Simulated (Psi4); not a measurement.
**GeH4: polarizability calculation**

System: GeH4, SMILES [GeH4].
Method: PBE/def2-QZVPP, RKS (Psi4 1.11).

The geometry comes from this level: PBE0-D4/def2-TZVP.

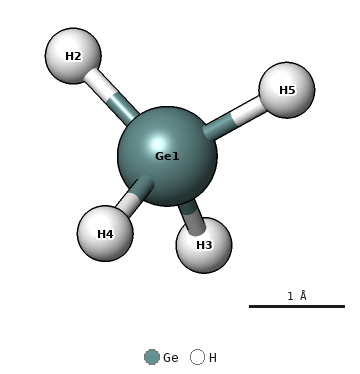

**Figure 1.** The input geometry (ball-and-stick view, seen at a tilt; atoms are numbered from 1 in the order of the input). Sticks mark near contacts. Bond lengths as drawn: Ge–H 1.53 Å.

Input (job.py)
```python
import psi4

psi4.set_memory('1600 MB')
psi4.set_num_threads(1)
psi4.core.set_output_file('geh4.out', False)

geom = psi4.geometry("""
0 1
Ge     0.00018897     0.00018897     0.00000000
H      2.16959456    -1.42919987     1.28614760
H     -2.34099272    -0.05669178     1.70869036
H     -0.62209784    -1.26441575    -2.53336684
H      0.79330703     2.75030740    -0.46128215
units au
symmetry c1
""")

psi4.set_options(dict(basis='def2-QZVPP', puream=True, scf_type='df', dft_radial_points=99, dft_spherical_points=590))

e_tot = psi4.properties('pbe', properties=['dipole_polarizabilities'], molecule=geom)
print(f'pbe energy: {e_tot:.10f} Eh')
```

Run on 1 thread of AMD EPYC (Zen 5), 16 GiB of memory available, shared host.

Launch command:
```bash
python job.py
```

What the program printed
```
=> Loading Basis Set <=

    Name: DEF2-QZVPP
    Role: ORBITAL
    Keyword: BASIS

         ---------------------------------------------------------
                                   SCF
                              RKS Reference
                        1 Threads,   1525 MiB Core
         ---------------------------------------------------------

  ==> Geometry <==

    Molecular point group: c1
    Full point group: C1

    Geometry (in Bohr), charge = 0, multiplicity = 1:

       Center              X                  Y                   Z               Mass
    ------------   -----------------  -----------------  -----------------  -----------------
         GE           0.000012215692     0.000009772554    -0.000002443138    73.921177761000
         H            2.169417805692    -1.429379067446     1.286145156862     1.007825032230
         H           -2.341169474308    -0.056870977446     1.708687916862     1.007825032230
         H           -0.622274594308    -1.264594947446    -2.533369283138     1.007825032230
         H            0.793130275692     2.750128202554    -0.461284593138     1.007825032230

  Running in c1 symmetry.

  Rotational constants: A =      2.66565  B =      2.66516  C =      2.66501 [cm^-1]
  Rotational constants: A =  79914.03959  B =  79899.33947  C =  79894.92885 [MHz]
  Nuclear repulsion =   45.420424253290960

  Charge       = 0
  Multiplicity = 1
  Electrons    = 36
  Nalpha       = 18
  Nbeta        = 18

  ==> Algorithm <==

  SCF Algorithm Type is DF.
  DIIS enabled.
  MOM disabled.
  Fractional occupation disabled.
  Guess Type is SAD.
  Energy threshold   = 1.00e-06
  Density threshold  = 1.00e-06
  Integral threshold = 1.00e-12

  ==> Primary Basis <==

  Basis Set: DEF2-QZVPP
    Blend: DEF2-QZVPP
    Number of shells: 67
    Number of basis functions: 209
    Number of Cartesian functions: 251
    Spherical Harmonics?: true
    Max angular momentum: 4

  ==> DFT Potential <==

   => LibXC <=

    Version 7.1.2

   => Composite Functional: PBE <=

    PBE GGA Exchange-Correlation Functional

    Deriv               =              1
    GGA                 =           TRUE
    Meta                =          FALSE

    Exchange Hybrid     =          FALSE
    MP2 Hybrid          =          FALSE

   => Exchange Functionals <=

    1.0000     XC_GGA_X_PBE

   => Correlation Functionals <=

    1.0000     XC_GGA_C_PBE

   => LibXC Density Thresholds  <==

    XC_GGA_C_PBE:  1.00E-12
    XC_GGA_X_PBE:  1.00E-15

   => Molecular Quadrature <=

    Radial Scheme          =       TREUTLER
    Pruning Scheme         =           NONE
    Nuclear Scheme         =       TREUTLER

    Blocking Scheme        =         OCTREE
    BS radius alpha        =              1
    Pruning alpha          =              1
    Radial Points          =             99
    Spherical Points       =            590
    Total Points           =         280278
    Total Blocks           =           2069
    Max Points             =            256
    Max Functions          =            209
    Weights Tolerance      =       1.00E-15

   => Loading Basis Set <=

    Name: (DEF2-QZVPP AUX)
    Role: JKFIT
    Keyword: DF_BASIS_SCF

  ==> Integral Setup <==

  DFHelper Memory: AOs need 0.122 GiB; user supplied 0.122 GiB.
  SCF_SUBTYPE=INCORE selected. In-core MEM_DF algorithm will be used.
  Using in-core AOs.

  ==> MemDFJK: Density-Fitted J/K Matrices <==

    J tasked:                   Yes
    K tasked:                    No
    wK tasked:                   No
    Memory [MiB]:               124
    Algorithm:                 Core
    Schwarz Cutoff:           1E-12
    Mask sparsity (%):       0.0000
    Fitting Condition:        1E-10

   => Auxiliary Basis Set <=

  Basis Set: (DEF2-QZVPP AUX)
    Blend: DEF2-UNIVERSAL-JKFIT
    Number of shells: 84
    Number of basis functions: 338
    Number of Cartesian functions: 451
    Spherical Harmonics?: true
    Max angular momentum: 5

  Cached 50.0% of DFT collocation blocks in 0.654 [GiB].

  Minimum eigenvalue in the overlap matrix is 1.5120713176E-04.
  Reciprocal condition number of the overlap matrix is 2.1640185414E-05.
    Using symmetric orthogonalization.

  ==> Pre-Iterations <==

  SCF Guess: Superposition of Atomic Densities via on-the-fly atomic UHF (no occupation information).

   -------------------------
    Irrep   Nso     Nmo
   -------------------------
     A        209     209
   -------------------------
    Total     209     209
   -------------------------

  ==> Iterations <==

                           Total Energy        Delta E     RMS |[F,P]|

   @DF-RKS iter SAD: -2076.06845299390989   -2.07607e+03   0.00000e+00
   @DF-RKS iter   1: -2076.93773638494577   -8.69283e-01   1.84872e-02 DIIS/ADIIS
   @DF-RKS iter   2: -2015.97929038421603    6.09584e+01   5.89550e-02 DIIS/ADIIS
   @DF-RKS iter   3: -2078.79565202871026   -6.28164e+01   8.62269e-03 DIIS/ADIIS
   @DF-RKS iter   4: -2079.07676485033471   -2.81113e-01   1.01702e-03 DIIS/ADIIS
   @DF-RKS iter   5: -2079.10439019837168   -2.76253e-02   2.82918e-04 DIIS/ADIIS
   @DF-RKS iter   6: -2079.10666741171599   -2.27721e-03   4.43826e-05 DIIS
   @DF-RKS iter   7: -2079.10669577807903   -2.83664e-05   1.20646e-05 DIIS
   @DF-RKS iter   8: -2079.10669752532795   -1.74725e-06   2.96771e-06 DIIS
   @DF-RKS iter   9: -2079.10669760254041   -7.72125e-08   2.28421e-07 DIIS
  Energy and wave function converged.

  ==> Post-Iterations <==

   Electrons on quadrature grid:
      Ntotal   =   35.9999999749 ; deviation = -2.509e-08

    Orbital Energies [Eh]
    ---------------------

    Doubly Occupied:

       1A   -397.043709     2A    -49.148962     3A    -43.761681
       4A    -43.761681     5A    -43.761681     6A     -5.959843
       7A     -4.174584     8A     -4.174584     9A     -4.174583
      10A     -1.082541    11A     -1.082540    12A     -1.082539
      13A     -1.079966    14A     -1.079966    15A     -0.511462
      16A     -0.307012    17A     -0.306986    18A     -0.306975

    Virtual:

      19A     -0.005620    20A      0.012045    21A      0.012050
      22A      0.012070    23A      0.098014    24A      0.098023
      25A      0.098026    26A      0.155847    27A      0.155850
      28A      0.159864    29A      0.227072    30A      0.227076
      31A      0.227091    32A      0.253390    33A      0.366651
      34A      0.366661    35A      0.366684    36A      0.457770
      37A      0.457789    38A      0.457818    39A      0.596530
      40A      0.596541    41A      0.596552    42A      0.679513
      43A      0.760964    44A      0.760971    45A      0.760992
      46A      0.803847    47A      0.803865    48A      0.865427
      49A      0.865434    50A      0.865463    51A      0.874380
      52A      0.874445    53A      0.874511    54A      0.918734
      55A      0.918751    56A      0.942334    57A      0.942337
      58A      0.942340    59A      0.947588    60A      1.106593
      61A      1.198473    62A      1.198564    63A      1.198612
      64A      1.353143    65A      1.465627    66A      1.465680
      67A      1.465703    68A      1.615219    69A      1.615236
      70A      1.615263    71A      1.727854    72A      1.727889
      73A      1.902111    74A      1.902125    75A      1.902136
      76A      1.906437    77A      2.000555    78A      2.000631
      79A      2.000694    80A      2.091522    81A      2.091548
      82A      2.091635    83A      2.183420    84A      2.183512
      85A      2.183597    86A      2.252344    87A      2.252395
      88A      2.259234    89A      2.259266    90A      2.259356
      91A      2.501069    92A      2.501107    93A      2.501114
      94A      2.538732    95A      2.599450    96A      2.599457
      97A      2.599461    98A      2.752989    99A      2.753065
     100A      2.753086   101A      2.800783   102A      2.800785
     103A      2.867250   104A      2.867254   105A      3.008359
     106A      3.008420   107A      3.008448   108A      3.083043
     109A      3.174005   110A      3.203237   111A      3.203279
     112A      3.203302   113A      3.332751   114A      3.332778
     115A      3.332847   116A      3.380734   117A      3.380740
     118A      3.688168   119A      3.688292   120A      3.688337
     121A      4.694217   122A      5.292488   123A      5.292615
     124A      5.292668   125A      5.661114   126A      5.688792
     127A      5.695157   128A      5.695191   129A      5.695233
     130A      5.729500   131A      5.729514   132A      5.729543
     133A      5.841960   134A      5.841973   135A      5.841988
     136A      5.857357   137A      5.968697   138A      5.968914
     139A      5.969054   140A      6.018547   141A      6.018584
     142A      6.145537   143A      6.145579   144A      6.145595
     145A      6.298301   146A      6.298353   147A      6.298392
     148A      6.424372   149A      6.424529   150A      6.424591
     151A      6.462655   152A      6.462676   153A      6.616531
     154A      7.072728   155A      7.072766   156A      7.072825
     157A      7.169143   158A      7.169151   159A      7.169155
     160A      7.583784   161A      7.590487   162A      7.590607
     163A      7.590682   164A      7.622549   165A      7.622557
     166A      7.762575   167A      7.762575   168A      7.762577
     169A      7.829061   170A      7.829118   171A      7.829184
     172A      8.007601   173A      8.007621   174A      8.010249
     175A      8.010278   176A      8.010330   177A      8.074890
     178A      8.074936   179A      8.074955   180A      8.516961
     181A      8.516993   182A      8.517114   183A      8.551674
     184A      8.551726   185A      8.777161   186A      8.777234
     187A      8.777353   188A      8.863184   189A      8.863335
     190A      8.863394   191A      8.878353   192A      9.423091
     193A      9.423148   194A      9.423184   195A      9.815900
     196A     19.121551   197A     24.331114   198A     24.331179
     199A     24.331229   200A     24.453890   201A     24.453916
     202A     24.453922   203A     24.793025   204A     62.712710
     205A    201.920090   206A    201.920297   207A    201.920870
     208A    210.217825   209A   1262.504231

    Final Occupation by Irrep:
              A
    DOCC [    18 ]
    NA   [    18 ]
    NB   [    18 ]

  @DF-RKS Final Energy: -2079.10669760254041

   => Energetics <=

    Nuclear Repulsion Energy =             45.4204242532909603
    One-Electron Energy =               -2987.4166419925331866
    Two-Electron Energy =                 943.0255986448556769
    DFT Exchange-Correlation Energy =     -80.1360785081539149
    Empirical Dispersion Energy =           0.0000000000000000
    VV10 Nonlocal Energy =                  0.0000000000000000
    Total Energy =                      -2079.1066976025404074

Computation Completed

Properties will be evaluated at   0.000000,   0.000000,   0.000000 [a0]

Properties computed using the PBE density matrix

 Multipole Moments:

 ------------------------------------------------------------------------------------
     Multipole            Electronic (a.u.)      Nuclear  (a.u.)        Total (a.u.)
 ------------------------------------------------------------------------------------

 L = 1.  Multiply by 2.5417464519 to convert [e a0] to [Debye]
 Dipole X            :          0.0006574           -0.0005051            0.0001523
 Dipole Y            :          0.0004803           -0.0004041            0.0000763
 Dipole Z            :         -0.0001079            0.0001010           -0.0000069
 Magnitude           :                                                    0.0001705

 ------------------------------------------------------------------------------------

         ---------------------------------------------------------
                       CPSCF Linear Response Solver
         ---------------------------------------------------------

   ==> Requested Responses <==

    Dipole polarizabilities

   ==> Coupled-Perturbed RKS Solver <==

    Maxiter             =         100
    Convergence         =   1.000E-06
    Number of equations =           3
   -----------------------------------------------------
     Iter   Residual RMS      Max RMS  Remain  Time [s]
   -----------------------------------------------------
    Guess      2.914e+00    2.914e+00       3         4
        1      7.851e-01    7.851e-01       3         8
        2      2.078e-01    2.078e-01       3        13
        3      3.182e-02    3.182e-02       3        17
        4      3.761e-03    3.764e-03       3        21
        5      7.530e-04    7.699e-04       3        25
        6      1.181e-04    2.059e-04       3        29
        7      2.223e-05    2.425e-05       3        34
        8      9.819e-07    9.869e-07       0        38
   -----------------------------------------------------

    Solver has converged.

   ==> Response Properties <==

    => Dipole polarizabilities <=

              X          Y          Z
    ----- ---------- ---------- ----------
      X     35.10742    0.00055   -0.00000
      Y      0.00055   35.11148   -0.00005
      Z     -0.00000   -0.00005   35.10853

	total time  =         51 seconds =       0.85 minutes
```

Standard output
```
pbe energy: -2079.1066976025 Eh
```

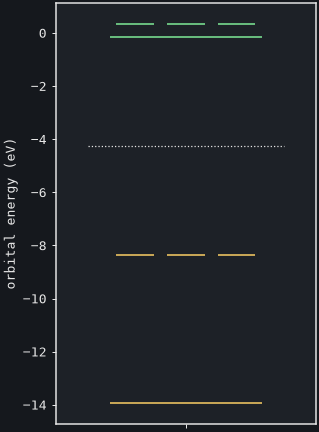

**Figure 2.** Orbital energies near the frontier; the dotted line parts filled from empty levels, and levels within 0.02 eV of each other stand side by side. Highest filled −8.35 eV, lowest empty −0.15 eV, 8.20 eV apart.

Results in brief

| quantity | value |
| --- | --- |
| outcome | converged |
| total energy | −2079.106698 hartree |
| basis functions | 209 |
| HOMO | −8.35 eV |
| LUMO | −0.15 eV |
| dipole moment | 0.00 D |
| wall time | 52 s |
| peak memory | 1 GiB |
